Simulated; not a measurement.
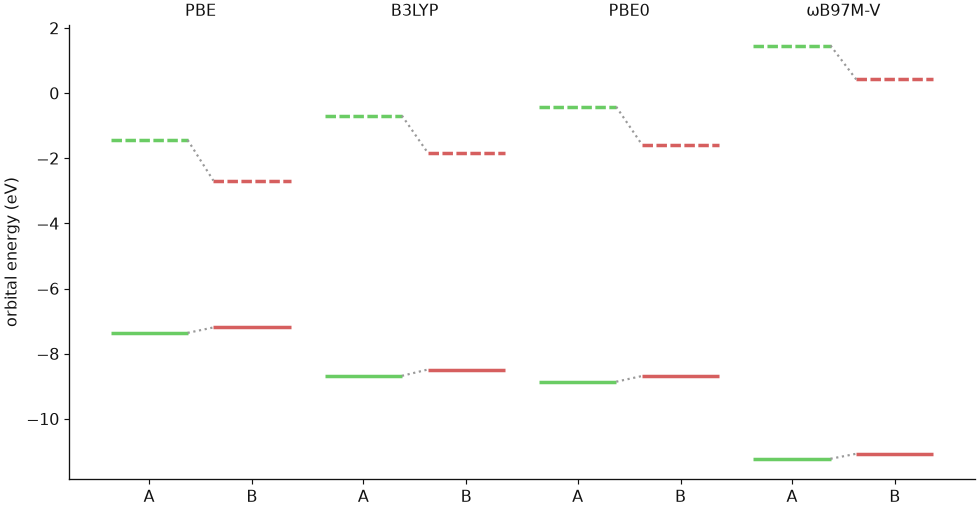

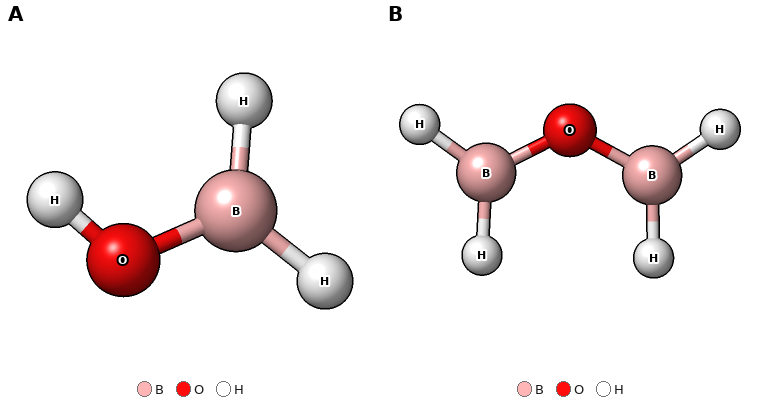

One change: A, BH₃O (SMILES BO), becomes B, B₂H₄O (SMILES BOB). H on O is replaced by BH₂. HOMO (solid) and LUMO (dashed) computed in def2-TZVPP at PBE0-D4/def2-TZVP geometries, both minima by their frequencies, gas phase. Empty levels above zero depend strongly on the basis.

Question: What does the change do to HOMO and LUMO?

Answer: PBE: the HOMO rises by 0.17 eV, the LUMO falls by 1.25 eV, and the separation goes from 5.92 to 4.51 eV. B3LYP: the HOMO rises by 0.19 eV, the LUMO falls by 1.14 eV, and the separation goes from 7.99 to 6.66 eV. PBE0: the HOMO rises by 0.17 eV, the LUMO falls by 1.16 eV, and the separation goes from 8.44 to 7.11 eV. ωB97M-V: the HOMO rises by 0.15 eV, the LUMO falls by 1.04 eV, and the separation goes from 12.69 to 11.49 eV.

Question: Do the functionals agree on the effect?

Answer: They agree on the direction for both levels; the HOMO shift lies between 0.15 and 0.19 eV and the LUMO shift between −1.25 and −1.04 eV, while the separations themselves differ by up to 7.0 eV between functionals.
